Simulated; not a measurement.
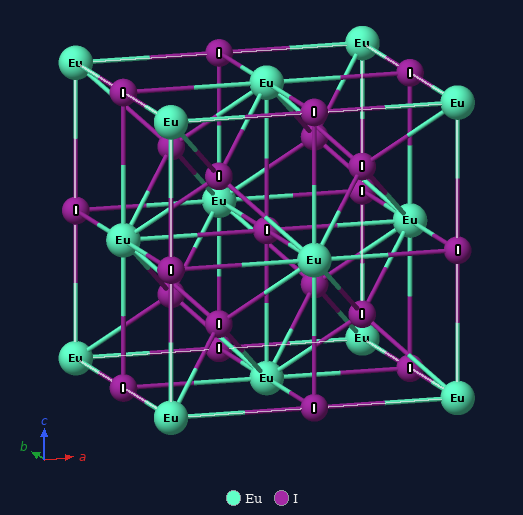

The image is a ball-and-stick drawing of a crystal, viewed slightly off an axis. The lines enclose the conventional unit cell; boundary atoms appear with their images.

EuI$_{3}$, D0₃ (BiF₃ or Fe₃Al type), space group Fm-3m (No. 225), a = 8.336 Å, b = 8.336 Å, c = 8.336 Å, α = 90.00°, β = 90.00°, γ = 90.00°. Its origin is a structure type filled with these elements by a generator (whether the compound takes this form wasn't checked). Earlier steps of the study, as a rule a relaxation of our own, may have changed the cell and positions, so they can lie some per cent off the listed ones. It was run through an electronic-structure code as a DFT input.

This one geometry was computed with an electronic-structure code (DFT, plane waves, PAW) at five levels of theory: LDA, PBE with spin-orbit coupling, PBE, PBEsol and r2SCAN.

Q: Which level gives the highest pressure at this volume, and what does that say about its equilibrium volume?

A: Highest: PBE with spin-orbit coupling (0.1 GPa), PBE (0.0 GPa) and r2SCAN (0.2 GPa), which points to the largest equilibrium volume. Lowest, with the smallest volume: LDA (-3.4 GPa). Levels within 0.5 GPa of each other can't be told apart.

Q: How does the band gap change with the level of theory?

A: All levels give a metal.

Q: Collect the results in a table.

A:
| level | cutoff (eV) | k-mesh of the run's cell | gap (eV) | pressure (GPa) | absolute moment (μB/atom) |
| --- | --- | --- | --- | --- | --- |
| LDA | 420 | 8×8×8 | metal | -3.4 | 1.88 |
| PBE with spin-orbit coupling | 420 | 8×8×8 | metal | 0.1 | 1.81 |
| PBE | 420 | 8×8×8 | metal | 0.0 | 1.91 |
| PBEsol | 420 | 8×8×8 | metal | -2.2 | 1.91 |
| r2SCAN | 500 | 8×8×8 | metal | 0.2 | 1.94 |

Gaps are taken on the k-mesh, the band path or extra points of each run.

Wall time of the runs with 4 atoms in the input: PBEsol single point, 13 s; LDA single point, 17 s; PBE single point, 17 s; r2SCAN single point, 47 s; PBE single point with spin-orbit coupling, 3.9 min. They ran on 2 threads of Arm Neoverse V2. Launch command: `dft run input.yaml --threads 2 --pin off --max-ram 2662MiB --backend cpu --events-out ev --progress --plain --runs-dir out`. The times give a sense of scale, and aren't a controlled comparison. The hosts were shared, so the times are rough. The program was a development build.
